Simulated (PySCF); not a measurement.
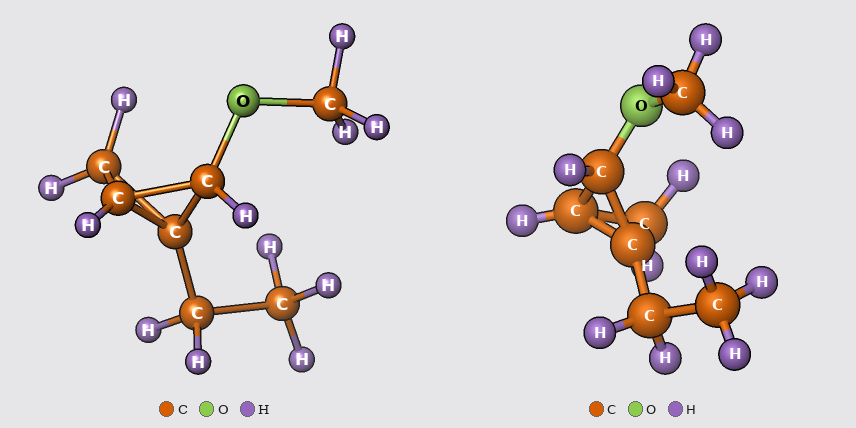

Two views of one molecule.

Geometry: a frame of a GFN2-xTB molecular-dynamics simulation, not a minimum.

Describe the molecule.

Formula C₇H₁₂O. SMILES: `CC[C@@]12C[C@@H]1[C@@H]2OC`. Independent rings (smallest set): 2 of 3 members. Among its groups: ether. Coordination, clear cases only: 3 C tetrahedral; 1 O bent.

Cost: the PBE0/pcSseg-1 NMR shielding run behind this (20 atoms in its input) took 50 s (wall time) on one thread of Arm Neoverse N1, with a peak memory of 0.87 GiB. The host was shared with other jobs, which can slow a run.
